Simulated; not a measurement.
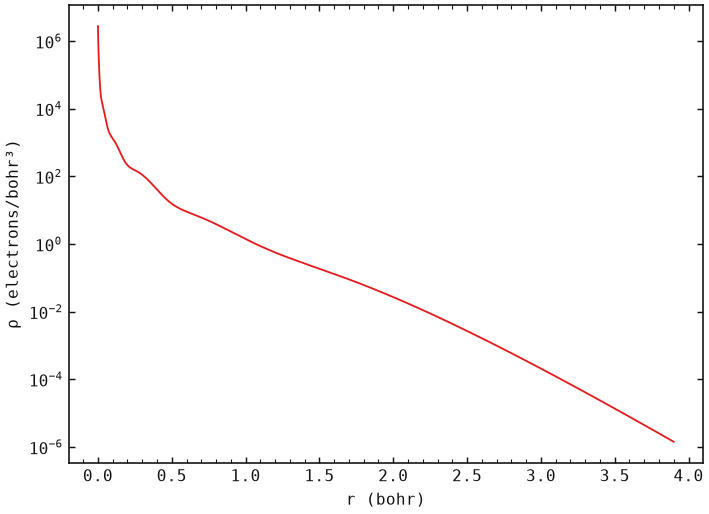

The neptunium ion Np¹¹⁺; electrons: [Xe] 4f14 5d10 6s1 6p3 (high spin). Computed with the in-house radial solver: scalar-relativistic Kohn-Sham, BLYP, spin-polarised, spherical densities, finite nucleus.

```
Z 93
configuration [Xe] 4f14 5d10 6s1 6p3
relativity scalar-relativistic
functional b88,lyp
spin polarised
nucleus finite rms 5.7436 fm
c 137.035999084
```

The plot shows the electron density ρ(r) on a logarithmic scale.

What does the plot show?

The density falls from 2.8×10⁶ electrons/bohr³ at the inner end (r = 0.00054 bohr) to 0.001 at r = 2.70 bohr, a common measure of the size of an atom or ion. The steps in the slope mark the shells; the radial density has its minima at 0.017, 0.074 and 0.21 bohr.

The run behind this took 0.33 s (wall time) on one thread (processor not recorded).
